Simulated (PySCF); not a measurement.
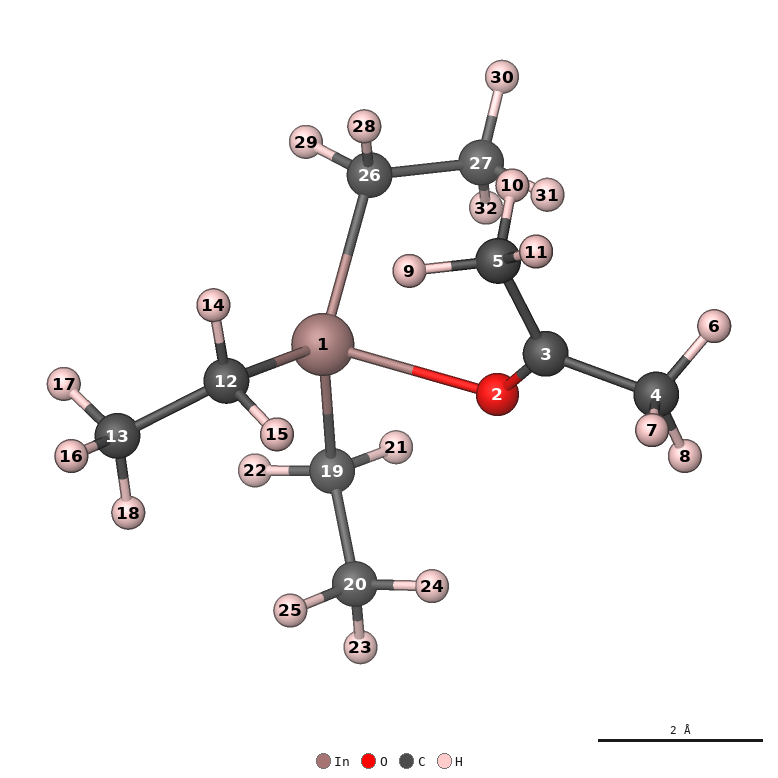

Numbered structure. The geometry was computed by an optimisation with PBE0-D3(BJ)/def2-SVP. No frequency run is at hand to confirm it as a minimum.

List the bonds and their lengths. Leave out bonds to hydrogen.

| bond | length (Å) |
| --- | --- |
| In1–O2 | 2.431 |
| In1–C12 | 2.205 |
| In1–C19 | 2.189 |
| In1–C26 | 2.201 |
| O2–C3 | 1.220 |
| C3–C4 | 1.497 |
| C3–C5 | 1.500 |
| C12–C13 | 1.526 |
| C19–C20 | 1.524 |
| C26–C27 | 1.524 |

Time and hardware: the PBE0-D3(BJ)/def2-SVP geometry optimisation behind this (32 atoms in its input) took 11 min (wall time) on 2 threads of Intel Xeon Platinum 8259CL, with a peak memory of 2.2 GiB. The host was shared with other jobs.
